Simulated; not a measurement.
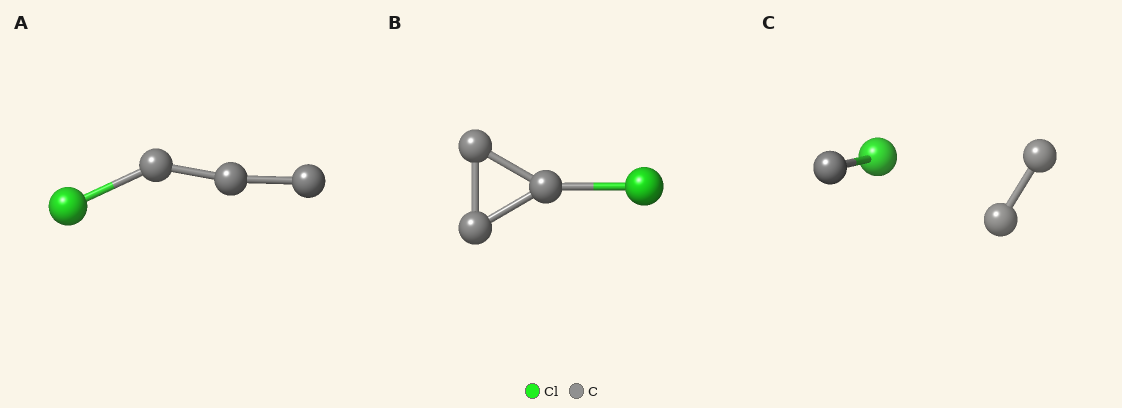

3 stationary structures of one formula. The species is neutral and a spin doublet. Geometries: PBE0-D4/def2-TZVP. Electronic energies: UHF-CCSD(T) (frozen core)/def2-TZVPP, without zero-point energy. No frequency run is at hand to confirm each as a minimum.

Rank them by energy, lowest first.

B is lowest (C2v); A lies 0.235 eV above it, C lies 5.796 eV above it (C1).

The determinant isn't a pure spin state (⟨S²⟩ up to 1.91).

Run times: 3 timed runs behind this (CCSD(T)/def2-TZVPP; inputs of 4 atoms) took 33 s to 2.4 min of wall time each, on 2 threads of Intel Xeon Platinum 8175M. The hosts were shared, so the times are rough. The program was a development build.
